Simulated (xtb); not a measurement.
# Molecular dynamics of C2H7OSi

- system: C2H7OSi, multiplicity 2
- method: GFN1-xTB, ALPB solvent aniline (xtb 6.7.1)

The dynamics carries a metadynamics bias. The geometry comes from this level: GFN2-xTB.

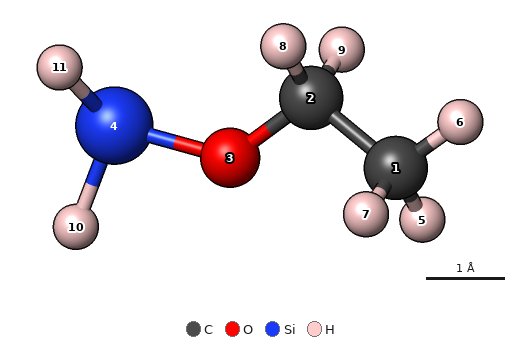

**Figure 1.** The input geometry (ball-and-stick view, seen at a tilt; atoms are numbered from 1 in the order of the input).

## Input file (mol.coord)
```
$coord
     -0.578785317450      2.717501756257      1.510684858548  c
     -1.117905283545      0.074681976445      0.512304752386  c
      0.692395652063     -0.576045214570     -1.282557120784  o
      1.301681149165     -3.266693962596     -2.650397581571  si
     -0.575912933741      4.060322243155     -0.043766057046  h
     -2.013465391266      3.263708195319      2.874216743772  h
      1.265303921266      2.763667765481      2.416921918874  h
     -1.095946665977     -1.293725402180      2.072198079220  h
     -3.002434661328      0.013001315737     -0.358329867752  h
      3.384518386466     -2.484347347001     -4.246195704773  h
      1.740551144348     -5.272071326048     -0.805080020874  h
$end
```

## File detailed.inp
```
$md
   temp=400
   time=0.2
   step=1
   dump=20
   hmass=1
   shake=0
$metadyn
   kpush=0.022
   alp=0.6
$scc
   broydamp=0.05
$wall
   potential=logfermi
   sphere: 7.7, all
$end
```

Hardware: 1 thread of AMD EPYC (Zen 5), 16 GiB of memory available, shared host.

Launch command:
```bash
xtb mol.coord --uhf 1 --alpb aniline --gfn 1 --metadyn 50 --acc 30 -I detailed.inp --parallel 1 | tee mol.out
```

## Output
```
* xtb version 6.7.1
   ID    Z sym.   atoms
    1    6 c      1, 2
    2    8 o      3
    3   14 si     4
    4    1 h      5-11
spherical wallpotential with radius    4.0746649 Å

           -------------------------------------------------
          |                Calculation Setup                |
           -------------------------------------------------

          program call               : xtb mol.coord --uhf 1 --alpb aniline --gfn 1 --metadyn 50 --acc 30 -I detailed.inp --parallel 1
          coordinate file            : mol.coord
          omp threads                :                     1

           -------------------------------------------------
          |                 G F N 1 - x T B                 |
           -------------------------------------------------

      * Hamiltonian:
        H0-scaling (s, p, d)           1.850000    2.250000    2.000000
        zeta-weighting                 0.000000
      * Dispersion:
        s8                             2.400000
        a1                             0.630000
        a2                             5.000000
        s9                             0.000000
      * Repulsion:
        kExp                           1.500000
        rExp                           1.000000
      * Coulomb:
        alpha                          2.000000
        third order                    atomic
        anisotropic                    false
      * Halogen bond correction:
        rad-scale                      1.300000
        damping                        0.440000

      * Solvation model:               ALPB
        Solvent                        aniline
        Parameter file                 internal GFN1-xTB/ALPB
        Dielectric constant                6.8882E+00
        Reference state                gsolv [1 M gas/solution]
        Free energy shift                  3.0718E-03 Eh       1.9276E+00 kcal/mol
        Temperature                        4.0000E+02 K
        Density                            1.0200E+00 kg/L
        Solvent mass                       9.3130E+01 g/mol
        Interaction kernel             P16
        Born radius scaling (c1)           1.4887E+00
        Born radii integrator          GBOBC
        Born offset                        0.0000E+00 a0       0.0000E+00 AA
        H-bond correction              true
        Ion screening                  false
        Surface tension                    1.0000E-05 Eh       1.5569E+01 dyn/cm
        Grid points                               230 per atom

          ...................................................
          :                      SETUP                      :
          :.................................................:
          :  # basis functions                  36          :
          :  # atomic orbitals                  35          :
          :  # shells                           23          :
          :  # electrons                        25          :
          :  # halogen bonds                     0          :
          :  max. iterations                   250          :
          :  Hamiltonian                  GFN1-xTB          :
          :  restarted?                      false          :
          :  GBSA solvation                   true          :
          :  PC potential                    false          :
          :  electronic temp.          300.0000000     K    :
          :  accuracy                   30.0000000          :
          :  -> integral cutoff          0.2000000E+02      :
          :  -> integral neglect         0.3000000E-06      :
          :  -> SCF convergence          0.3000000E-04 Eh   :
          :  -> wf. convergence          0.6000000E-03 e    :
          :  Broyden damping             0.0500000          :
          :  net charge                          0          :
          :  unpaired electrons                  1          :
          ...................................................

 iter      E             dE          RMSdq      gap      omega  full diag
   1    -14.6582858 -0.146583E+02  0.687E+00    3.50       0.0  T
   2    -14.6637158 -0.542997E-02  0.652E+00    3.49       1.0  T
   3    -14.6577135  0.600231E-02  0.219E+00    3.27       1.0  T
   4    -14.6103999  0.473137E-01  0.325E+00    3.21       1.0  T
   5    -14.6878660 -0.774661E-01  0.398E-01    3.36       1.0  T
   6    -14.6873116  0.554338E-03  0.462E-01    3.37       1.0  T
   7    -14.6886865 -0.137483E-02  0.151E-01    3.37       1.0  T
   8    -14.6887328 -0.463262E-04  0.127E-01    3.37       1.0  T
   9    -14.6888417 -0.108962E-03  0.685E-03    3.37       4.4  T
  10    -14.6888352  0.657755E-05  0.291E-02    3.37       1.0  T
  11    -14.6888422 -0.703844E-05  0.140E-03    3.37      21.5  T
  12    -14.6888420  0.242331E-06  0.638E-03    3.37       4.7  T
  13    -14.6888422 -0.232503E-06  0.226E-03    3.37      13.4  T

   *** convergence criteria satisfied after 13 iterations ***

         #    Occupation            Energy/Eh            Energy/eV
      -------------------------------------------------------------
         1        2.0000           -0.7867718             -21.4091
       ...           ...                  ...                  ...
         7        2.0000           -0.5485302             -14.9263
         8        2.0000           -0.5203179             -14.1586
         9        2.0000           -0.5079113             -13.8210
        10        2.0000           -0.4754592             -12.9379
        11        2.0000           -0.4702065             -12.7950
        12        2.0000           -0.4562909             -12.4163
        13        1.0000           -0.3052032              -8.3050 (HOMO)
        14                         -0.1814513              -4.9375 (LUMO)
        15                         -0.1403279              -3.8185
        16                         -0.1348665              -3.6699
        17                         -0.1194063              -3.2492
        18                         -0.1108872              -3.0174
       ...                                ...                  ...
        35                          1.3250825              36.0573
      -------------------------------------------------------------
                  HL-Gap            0.1237519 Eh            3.3675 eV
             Fermi-level           -0.3120371 Eh           -8.4910 eV

 SCC (total)                   0 d,  0 h,  0 min,  0.007 sec
 SCC setup                      ...        0 min,  0.000 sec (  3.494%)
 Dispersion                     ...        0 min,  0.000 sec (  0.414%)
 classical contributions        ...        0 min,  0.000 sec (  0.175%)
 integral evaluation            ...        0 min,  0.001 sec ( 20.603%)
 iterations                     ...        0 min,  0.002 sec ( 35.370%)
 molecular gradient             ...        0 min,  0.003 sec ( 38.412%)
 printout                       ...        0 min,  0.000 sec (  1.381%)

         :::::::::::::::::::::::::::::::::::::::::::::::::::::
         ::                     SUMMARY                     ::
         :::::::::::::::::::::::::::::::::::::::::::::::::::::
         :: total energy             -14.552391866201 Eh    ::
         :: total w/o Gsasa/hb       -14.551952330412 Eh    ::
         :: gradient norm              0.042057851808 Eh/a0 ::
         :: HOMO-LUMO gap              3.367459541254 eV    ::
         ::.................................................::
         :: SCC energy               -14.688842198474 Eh    ::
         :: -> electrostatic           0.033674492869 Eh    ::
         :: -> Gsolv                  -0.003249807454 Eh    ::
         ::    -> Gelec               -0.002810271665 Eh    ::
         ::    -> Gsasa               -0.003325086967 Eh    ::
         ::    -> Ghb                 -0.000186276083 Eh    ::
         ::    -> Gshift               0.003071827262 Eh    ::
         :: repulsion energy           0.139597707938 Eh    ::
         :: dispersion energy         -0.003147408832 Eh    ::
         :: halogen bond corr.         0.000000000000 Eh    ::
         :: add. restraining           0.000000033168 Eh    ::
         :: total charge              -0.000000000000 e     ::
         :::::::::::::::::::::::::::::::::::::::::::::::::::::

           -------------------------------------------------
          |                Property Printout                |
           -------------------------------------------------

    * Orbital Energies and Occupations

         #    Occupation            Energy/Eh            Energy/eV
      -------------------------------------------------------------
         1        2.0000           -0.7867718             -21.4091
         2        2.0000           -0.6767398             -18.4150
         3        2.0000           -0.6320874             -17.2000
         4        2.0000           -0.6157464             -16.7553
         5        2.0000           -0.5962294             -16.2242
         6        2.0000           -0.5632157             -15.3259
         7        2.0000           -0.5485302             -14.9263
         8        2.0000           -0.5203179             -14.1586
         9        2.0000           -0.5079113             -13.8210
        10        2.0000           -0.4754592             -12.9379
        11        2.0000           -0.4702065             -12.7950
        12        2.0000           -0.4562909             -12.4163
        13        1.0000           -0.3052032              -8.3050 (HOMO)
        14                         -0.1814513              -4.9375 (LUMO)
        15                         -0.1403279              -3.8185
        16                         -0.1348665              -3.6699
        17                         -0.1194063              -3.2492
        18                         -0.1108872              -3.0174
        19                         -0.0806694              -2.1951
        20                         -0.0589087              -1.6030
        21                         -0.0527618              -1.4357
        22                         -0.0477892              -1.3004
        23                         -0.0228417              -0.6216
        24                          0.0230281               0.6266
       ...                                ...                  ...
        35                          1.3250825              36.0573
      -------------------------------------------------------------
                  HL-Gap            0.1237519 Eh            3.3675 eV
             Fermi-level           -0.3120371 Eh           -8.4910 eV

  Mulliken/CM5 charges         n(s)   n(p)   n(d)
     1c    -0.10449 -0.25343   1.012  3.093  0.000
     2c     0.21168  0.13483   0.985  2.804  0.000
     3o    -0.41808 -0.48233   1.646  4.772  0.000
     4si    0.25592  0.07842   1.316  1.830  0.598
     5h     0.03992  0.09433   0.960  0.000  0.000
     6h     0.03635  0.08849   0.964  0.000  0.000
     7h     0.04013  0.09428   0.960  0.000  0.000
     8h     0.02620  0.08966   0.974  0.000  0.000
     9h     0.02345  0.08654   0.977  0.000  0.000
    10h    -0.05308  0.03936   1.053  0.000  0.000
    11h    -0.05801  0.02987   1.058  0.000  0.000

Wiberg/Mayer (AO) data.
largest (>0.10) Wiberg bond orders for each atom

 ---------------------------------------------------------------------------
     #   Z sym  total        # sym  WBO       # sym  WBO       # sym  WBO
 ---------------------------------------------------------------------------
     1   6 c    3.996 --     2 c    1.012     6 h    0.987     5 h    0.986
                             7 h    0.986
     2   6 c    3.901 --     1 c    1.012     8 h    0.977     9 h    0.976
                             3 o    0.900
     3   8 o    2.351 --     4 si   1.383     2 c    0.900
     4  14 si   3.367 --     3 o    1.383    11 h    0.964    10 h    0.962
     5   1 h    1.006 --     1 c    0.986
     6   1 h    1.003 --     1 c    0.987
     7   1 h    1.006 --     1 c    0.986
     8   1 h    1.009 --     2 c    0.977
     9   1 h    1.014 --     2 c    0.976
    10   1 h    1.011 --     4 si   0.962
    11   1 h    1.009 --     4 si   0.964
 ---------------------------------------------------------------------------

Topologies differ in total number of bonds
Writing topology from bond orders to xtbtopo.mol

 dipole moment from electron density (au)
     X       Y       Z
  -0.4623  -0.0292   0.5841  total (Debye):    1.895

           -------------------------------------------------
          | TOTAL ENERGY              -14.552391866201 Eh   |
          | GRADIENT NORM               0.042057851808 Eh/α |
          | HOMO-LUMO GAP               3.367459541254 eV   |
           -------------------------------------------------
           -------------------------------------------------
          |                  Meta Dynamics                  |
           -------------------------------------------------
 trajectories on xtb.trj or xtb.trj.<n>

 MD time /ps        :    0.20
 dt /fs             :    1.00
 SCC accuracy       :    2.00
 temperature /K     :  400.00
 max steps          :   200
 block length (av.) :  5000
 dumpstep(trj) /fs  :   20.00    20
 dumpstep(coords)/fs: 1000.00  1000
 H atoms mass (amu) :     1
 # deg. of freedom  :    33
 SHAKE off
 Berendsen THERMOSTAT on
 --- metadynamics parameter ---
 kpush  :    0.022
 alpha  :    0.600
 update :      50
         time (ps)    <Epot>      Ekin   <T>   T     Etot
      0    0.00      0.00000   0.0608    0.    0.   -14.49126
 average properties
 Epot               :  -14.464396449557036
 Epot (accurate SCC):  -14.537304567779902
 Ekin               :   4.4399557651430041E-002
 Etot               :  -14.419996891905605
 T                  :   849.71422022011973
 normal exit of md()

------------------------------------------------------------------------
------------------------------------------------------------------------
 total:
 *  cpu-time:     0 d,  0 h,  0 min,  1.022 sec
 * ratio c/w:     1.000 speedup
 SCF:
 *  cpu-time:     0 d,  0 h,  0 min,  0.007 sec
 * ratio c/w:     1.000 speedup
 MD:
 *  cpu-time:     0 d,  0 h,  0 min,  1.010 sec
 * ratio c/w:     1.000 speedup
```

## Standard error
```
normal termination of xtb
```

## Trajectory as extended XYZ (Å, eV, eV/Å), 10 frames, from step=0 to step=9
```
11
Properties=species:S:1:pos:R:3 step=0 time_fs=0.0 energy=-395.98178
C    -0.3063    1.4380    0.7994
C    -0.5916    0.0395    0.2711
O     0.3664   -0.3048   -0.6787
Si    0.6888   -1.7287   -1.4025
H    -0.3048    2.1486   -0.0232
H    -1.0655    1.7271    1.5210
H     0.6696    1.4625    1.2790
H    -0.5799   -0.6846    1.0966
H    -1.5888    0.0069   -0.1896
H     1.7910   -1.3147   -2.2470
H     0.9211   -2.7899   -0.4260
11
Properties=species:S:1:pos:R:3 step=1 time_fs=20.0 energy=-395.00623
C    -0.2358    1.4147    0.8387
C    -0.6468    0.0112    0.3407
O     0.2743   -0.2446   -0.8067
Si    0.7053   -1.7430   -1.3887
H     0.5749    1.8809    0.3238
H    -1.0625    2.0892    0.8674
H     0.1503    1.3885    1.9003
H    -0.7189   -0.6294    1.1926
H    -1.5317   -0.0848   -0.2419
H     1.8186   -1.6932   -2.5139
H     1.6429   -2.2764   -0.1799
11
Properties=species:S:1:pos:R:3 step=2 time_fs=40.0 energy=-395.50665
C    -0.1906    1.4158    0.9060
C    -0.6077    0.1467    0.2901
O     0.0838   -0.3891   -0.8750
Si    0.7831   -1.7571   -1.3676
H     0.8902    1.4608    1.1005
H    -0.4798    2.2643    0.2968
H    -0.6647    1.5494    1.9361
H    -0.4467   -0.6090    1.1142
H    -1.7199    0.1587    0.1326
H     1.1980   -0.9714   -2.6340
H     1.9492   -2.1103   -0.2974
11
Properties=species:S:1:pos:R:3 step=3 time_fs=60.0 energy=-395.42669
C    -0.0723    1.4725    0.8965
C    -0.7337    0.1208    0.3318
O    -0.1034   -0.4874   -0.7733
Si    0.8758   -1.7161   -1.4081
H     0.5218    1.2588    1.8160
H     0.5607    1.9148    0.1125
H    -0.8938    2.2259    1.1772
H    -0.7374   -0.7513    1.0244
H    -1.7673    0.4866    0.2866
H     1.2718   -1.4626   -2.7326
H     2.2551   -1.8784   -0.9122
11
Properties=species:S:1:pos:R:3 step=4 time_fs=80.0 energy=-395.92319
C     0.0656    1.3306    0.7426
C    -0.8704    0.1644    0.3568
O    -0.1003   -0.6556   -0.5773
Si    0.9005   -1.6069   -1.4364
H    -0.1219    1.4275    1.8413
H     1.1132    1.0176    0.5972
H    -0.2202    2.2271    0.2012
H    -1.2258   -0.4544    1.2032
H    -1.7894    0.5599   -0.1801
H     0.6615   -1.1313   -2.7446
H     2.0338   -1.0493   -0.9377
11
Properties=species:S:1:pos:R:3 step=5 time_fs=100.0 energy=-395.62453
C     0.1454    1.2161    0.6650
C    -0.8965    0.2114    0.2706
O    -0.1555   -0.9180   -0.3745
Si    0.8975   -1.4268   -1.4291
H    -0.3006    2.0893    1.1484
H     0.7933    0.6771    1.4044
H     0.6706    1.4099   -0.2204
H    -1.4468   -0.0198    1.1674
H    -1.4907    0.3956   -0.6011
H     0.2761   -1.0325   -2.8133
H     2.2732   -0.9715   -1.5875
11
Properties=species:S:1:pos:R:3 step=6 time_fs=120.0 energy=-395.41295
C     0.2339    1.1735    0.6537
C    -0.8602    0.1507    0.1390
O    -0.2268   -1.0647   -0.1746
Si    0.8875   -1.3390   -1.4744
H     0.0575    2.1334    0.1646
H     0.2958    1.3884    1.7291
H     1.1678    0.8114    0.3030
H    -1.5075   -0.0920    0.9732
H    -1.3944    0.6307   -0.6934
H     0.1189   -1.0699   -2.8295
H     1.9605   -0.1308   -1.3595
11
Properties=species:S:1:pos:R:3 step=7 time_fs=140.0 energy=-395.44642
C     0.2495    1.1353    0.6406
C    -0.7788    0.1488    0.1313
O    -0.1653   -1.1492   -0.2239
Si    0.8269   -1.2764   -1.4438
H     0.6881    1.7315   -0.1533
H    -0.3609    1.8680    1.2195
H     1.0366    0.7898    1.3254
H    -1.4902   -0.1991    0.9029
H    -1.2622    0.7591   -0.6297
H    -0.0117   -1.2688   -2.6442
H     1.6510    0.0661   -1.5534
11
Properties=species:S:1:pos:R:3 step=8 time_fs=160.0 energy=-395.53787
C     0.2090    1.1572    0.6798
C    -0.8454    0.1373    0.2879
O    -0.1429   -1.0566   -0.2259
Si    0.8656   -1.2994   -1.5297
H     1.2176    0.9066    0.3343
H     0.0159    2.2172    0.5424
H     0.2263    1.0484    1.8245
H    -1.6054   -0.0726    1.0879
H    -1.4496    0.4842   -0.6034
H     0.0619   -1.5731   -2.5994
H     1.6245   -0.2247   -2.0266
11
Properties=species:S:1:pos:R:3 step=9 time_fs=180.0 energy=-395.87038
C     0.1467    1.1677    0.8465
C    -0.8345    0.0971    0.3657
O    -0.0821   -0.7991   -0.3789
Si    0.8734   -1.4089   -1.5676
H     1.0079    0.5876    1.2512
H     0.4380    1.6853   -0.0698
H    -0.1915    1.9638    1.5928
H    -1.3778   -0.3543    1.2277
H    -1.6944    0.3391   -0.2856
H    -0.0662   -1.9465   -2.6391
H     1.4024   -0.1768   -1.9406
```

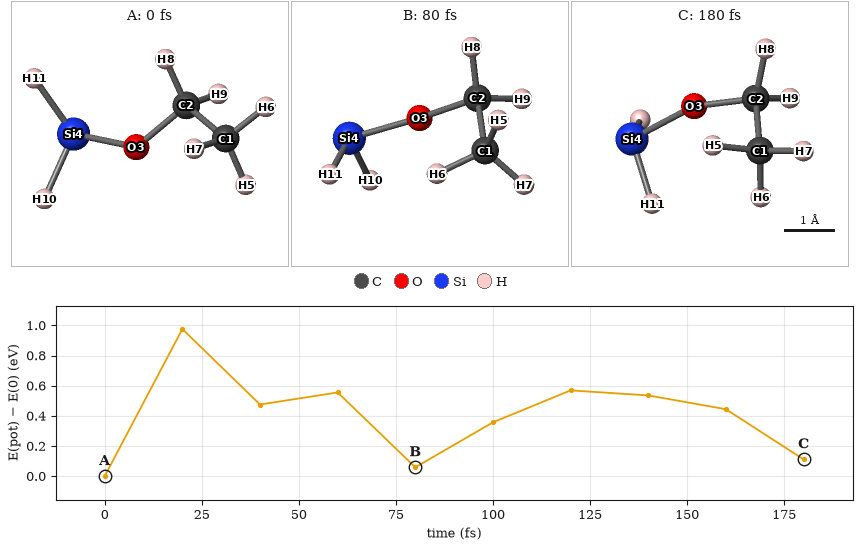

**Figure 2.** Frames of the molecular dynamics (ball-and-stick, seen at a tilt) above the curves, on which the letters mark them. The trajectory kept here has 10 frames over 180 fs. The potential energy ends 0.111 eV above its first value. After an unweighted best fit of the last frame on the first, the root-mean-square displacement is 1.49 Å, and H11 has moved furthest (2.94 Å).

## Key numbers

| quantity | value |
| --- | --- |
| outcome | finished |
| trajectory | 10 frames kept, 180 fs |
| electrons treated | 25 |
| potential energy (a single point apart from the frames shown) | −14.552392 hartree |
| dispersion energy (a single point apart from the frames shown) | −0.003147 hartree |
| solvation energy (a single point apart from the frames shown) | −0.003250 hartree |
| basis functions (a single point apart from the frames shown) | 36 |
| wall time | 1.1 s |
| peak memory | 0.071 GiB |

## Notes

These settings are looser than, or depart from, a standard set-up, so the numbers are not reference values for this system. So short a trajectory is not equilibrated.
